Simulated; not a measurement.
The system is W(111).

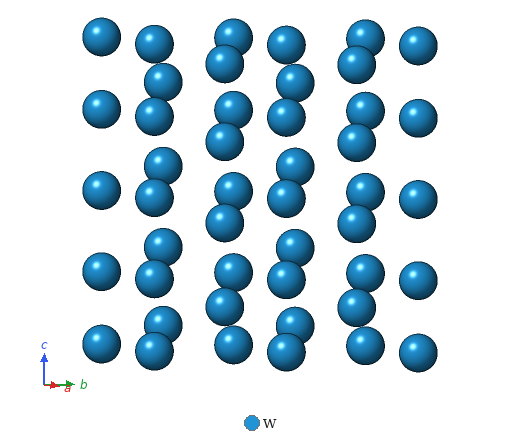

The structure (tungsten blue). 1×2×1 cells are drawn. Some periodic images of atoms are drawn too.

The cell holds 13 atoms: 13 W. Its edges and angles: a = 4.469 Å, b = 4.469 Å, c = 28.947 Å, α = 90.0°, β = 90.0°, γ = 60.0°. Vacuum lies along c.

```xyz
13
Lattice="4.4689 0.0000 0.0000 2.2345 3.8702 0.0000 0.0000 0.0000 28.9466" Properties=species:S:1:pos:R:3
W     0.0000    0.0000    9.2977
W     2.2345    1.2901   10.0235
W     4.4689    2.5801   10.7322
W     0.0000    0.0000   11.7366
W     2.2345    1.2901   12.6489
W     4.4689    2.5801   13.5611
W     0.0000    0.0000   14.4733
W     2.2345    1.2901   15.3855
W     4.4689    2.5801   16.2977
W     0.0000    0.0000   17.2099
W     2.2345    1.2901   18.2143
W     4.4689    2.5801   18.9230
W     0.0000    0.0000   19.6488
```

Method: plane-wave DFT, LDA, built-in PAW. Settings: cutoff 420 eV, 12×12×1 k-mesh, Fermi-Dirac occupations, smearing width 0.05 eV, surface W(111), 13 layers, PAW set soft 2. The slab has an inversion centre, so with spin-orbit coupling every level stays doubly degenerate, and a Rashba splitting of one face can't be read off as a split pair. The in-plane lattice is held at a typed value, so part of the relaxation answers the strain against the functional's own lattice constant. Image-potential states are missing at this level, since the potential falls off too fast in the vacuum.

Shares of the projected weight; 13 atomic layers.

Q: Give the electronic bands at this level of theory.

An even count of 182 valence electrons could fill 91 bands, but bands overlap in energy here, so the system is a metal. Of the bands kept, 3 cross the Fermi level on this path.

Electronic bands along the path, in eV, zero at the Fermi level:

```tsv
point	band 88	band 89	band 90	band 91	band 92	band 93	band 94	band 95
Γ	-1.01	-0.98	-0.98	-0.71	0.18	1.31	1.67	1.67
M	-0.86	-0.33	-0.26	0.12	0.31	0.33	0.38	0.78
K	-0.86	-0.86	-0.71	-0.71	-0.06	-0.06	0.55	0.76
Γ	-1.01	-0.98	-0.98	-0.71	0.18	1.31	1.67	1.67
```

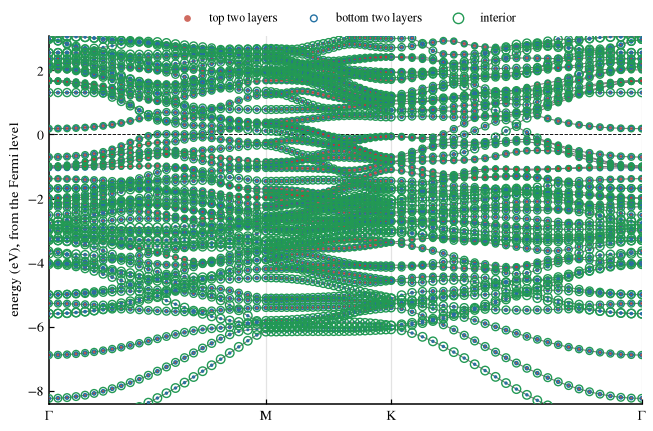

Electronic bands along the path; dots are coloured as in the legend, and their area grows with the weight.

Wall times in the study that this comes from, which may hold more runs than are used here (W, 13 atoms, k-mesh 12×12×1, cutoff 420 eV), all on 4 threads of Arm Neoverse V1, shared host:

| run | level | runs | wall time |
| --- | --- | --- | --- |
| relaxation of atoms | LDA | 1 | 4 min |
| SCF, bands and DOS | LDA | 1 | 4.4 min |
| SCF and bands | PBE, spin-orbit | 2 | 24 to 29 min each |

[Logs are printed without paths, hosts, clocks, repeated set-up lines and the standing remarks that a program may print on its own settings, such as how far it seeks lower states.]

[Hosts, paths, dates, database ids (printed as entryN), source tags and the programs' standing remarks are cut or masked in the printed files.]

[Maps of the electrostatic potential energy from the program leave out the sawtooth potential of an applied field or a dipole correction, so their vacuum need not be flat; planar profiles and work functions include it.]
